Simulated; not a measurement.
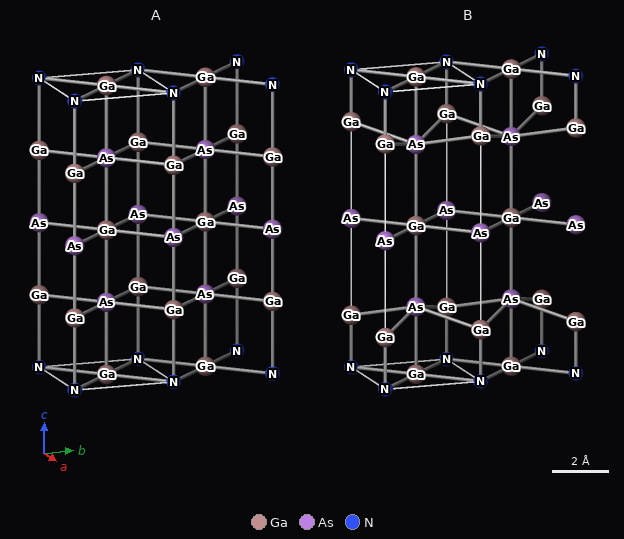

Two geometries of crystalline Ga4As3N (a generated structure, set up in P4/mmm) (coarse preliminary run), drawn at one scale. One is the start of a relaxation, the other its converged end. Style: ball-and-stick. Shown: the cell of the calculation, repeated 1 × 2 × 1 with one cell outlined, slightly off an axis.

These are results of DFT PBE, scalar-relativistic, plane waves, PAW, not measurements. (plane-wave cutoff 420 eV; k-point mesh 4 × 4 × 2; occupations gaussian; smearing width 0.1 eV; no spin polarisation; cell and atoms relaxed; force threshold 0.04 eV/Å; at most 70 steps)

### Which of the two is the end point?

Structure B is the relaxed one. The largest moves relative to the cell, 0.84 Å, are those of Ga atoms. Largest moves by element: Ga 0.84 Å, As 0.25 Å. N stays in place. The drawn cell changes as follows: a = b 3.807 → 3.667 Å (−3.7 %), c 10.769 → 11.077 Å (+2.9 %); the volume changes by −4.6 %. Among the contacts that change: As–Ga 2.692 → 3.607 Å, Ga–N 2.692 → 1.932 Å, As–Ga 2.692 → 3.023 Å, As–Ga 2.692 → 2.516 Å. Near contacts open: As–Ga (2.69 → 3.61 Å). Among the angles between lasting bonds that change: As–Ga–As 180.0° → 154.6°, Ga–As–Ga 180.0° → 154.6°, Ga–As–Ga 90.0° → 77.3°. The space group stays P4/mmm (No. 123). After 7 accepted moves (8 points after the start) the energy has fallen by 237 meV per atom. The largest force component goes from 0.94 to 0.022 eV/Å. Pressure: −5.54 GPa at the start and −0.10 GPa at the end. At 1 point the geometry stayed and the basis and grid were re-selected for the new cell (energy shift of 0.4 meV per atom at most each time).

Limits of the set-up: the k-point mesh may be coarse for a cell with partly filled bands.

The PBE cell relaxation behind this (8 atoms in its input) needed 53 s on one thread of Intel Xeon Platinum 8488C (Sapphire Rapids), with a peak memory of 0.53 GiB. The command was `dft run input.yaml --threads 1 --pin off --max-ram 2560MiB --backend cpu --events-out ev --progress --plain --runs-dir out`. The host was shared, so the time is rough. The program was a development build.
